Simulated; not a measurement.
# Gate voltage at the highest density: 1T-ZrS2 bilayer, AA

A layer charged from two gates alike needs a voltage that grows with the carrier density; the slope is e over the total capacitance.

Set-up. Plane waves with PAW datasets (the program's set soft_2), PBE-D3(BJ); isolated slab, charged sheets 5 Å from the outer atoms behind model barriers, atoms held, Fermi-Dirac smearing of 0.02585 eV. The voltage is that of the gates (their mean) against the layer's Fermi level, from the uncharged case, which has a gap of 1.01 eV.

| run | added electrons (10¹³ per cm²) | gate voltage (V) |
| --- | --- | --- |
| run 1 | 0.50 | 0.67 |
| run 2 | 2.00 | 1.26 |
| run 3 | 6.00 | ? |

**Question.** What value belongs in the row marked “?”, and how far can the other rows tell?

Two rows fix a line: slope = (1.26 − 0.67) / (2.00 − 0.50) = 0.3933, intercept 0.4734. The capacitance is 1.602/0.3933 = 4.07 µF/cm², against 3.54 µF/cm² for plates 5 Å apart in vacuum on both sides; it is the larger, as where the added charge has its centre outside the outer atoms (not examined here). The intercept is mostly the shift of the Fermi level from inside the gap to the band edge. At 6.00 it gives 0.3933 × 6.00 + 0.4734 = 2.83 V, beyond the rows fitted. Rounding of the rows alone allows about ±0.032 V there; two rows can't show whether the line holds.

The run itself gives 2.77 V: a miss of −0.06 V, or 2.2 % of the value. The capacitance rises a little towards the highest density.

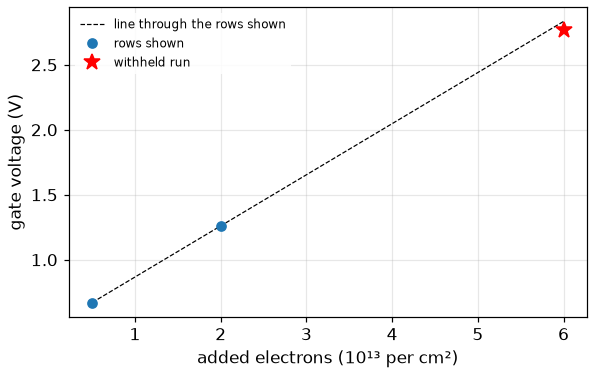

The fit and the withheld run.

Caveats: The gates are model sheets, not atoms, and low densities sample few k-points.

Wall times in the study that this comes from, which may hold more runs than are used here (PBE-D3(BJ), ZrS2, 6 atoms, cutoff 420 eV), all on 8 threads of Arm Neoverse V1, shared host:

| run | charge | k-mesh | wall time |
| --- | --- | --- | --- |
| cell relaxation | 0 | 12×12×1 | 24 s |
| SCF, bands and DOS | 0 | 48×48×1 | 86 s |
| SCF | -0.00574 | 48×48×1 | 1.7 min |
| SCF | +0.00574 | 48×48×1 | 98 s |
| SCF | -0.02296 | 48×48×1 | 93 s |
| SCF | +0.02296 | 48×48×1 | 90 s |
| SCF, bands and DOS | -0.068882 | 48×48×1 | 98 s |
| SCF, bands and DOS | +0.068882 | 48×48×1 | 95 s |
